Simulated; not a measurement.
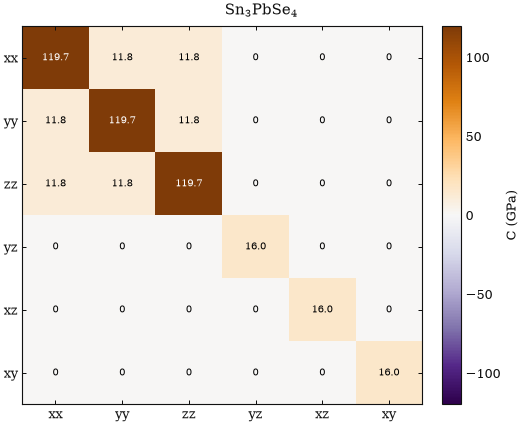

Calculation: elastic stress-strain coefficients at zero temperature from small strains of the given cell, Voigt order xx yy zz yz xz xy, Cartesian axes of the cell vectors; plane waves with PAW datasets, Γ-centred k mesh. Level: PBE, no spin polarisation.

wave cutoff 420 eV; k mesh 6×6×6; occupations Fermi–Dirac; smearing width 0.15 eV; ions relaxed; strain amplitude 0.005.

Structure:
```
CELL_PARAMETERS angstrom
6.10215 0.00000 0.00000
0.00000 6.10215 0.00000
0.00000 0.00000 6.10215
ATOMIC_POSITIONS crystal
Sn 0.50000 0.00000 0.00000
Sn 0.00000 0.00000 0.50000
Sn 0.00000 0.50000 0.00000
Pb 0.50000 0.50000 0.50000
Se 0.00000 0.50000 0.50000
Se 0.50000 0.50000 0.00000
Se 0.00000 0.00000 0.00000
Se 0.50000 0.00000 0.50000
```

Caption: Stiffness matrix in Voigt order for Sn₃PbSe₄, space group Pm-3m (No. 221) (cell built by us, not taken from a database).

All six eigenvalues of the matrix are positive (the least is 16 GPa), so the crystal is mechanically stable. Over all directions E runs from 43 to 118 GPa, a ratio of 2.7, a strong anisotropy. E is 118 GPa along x, y and z alike, and 43 GPa along the body diagonal x + y + z. The Hill averages are K = 48 GPa and G = 27 GPa, Poisson's ratio 0.26; K/G = 1.79.

Keep in mind: cell is a saddle point at the zone centre; metal sensitive to the k mesh.

Run time: the PBE elastic-constant run behind this (8 atoms in its input) needed 88 s on 4 threads of Arm Neoverse V1, with a peak memory of 1.3 GiB. The command was `dft run input.yaml --threads 4 --pin off --max-ram 8192MiB --backend cpu --events-out ev --progress --plain --runs-dir out`. The host was shared, so the time is rough. The program was a development build.
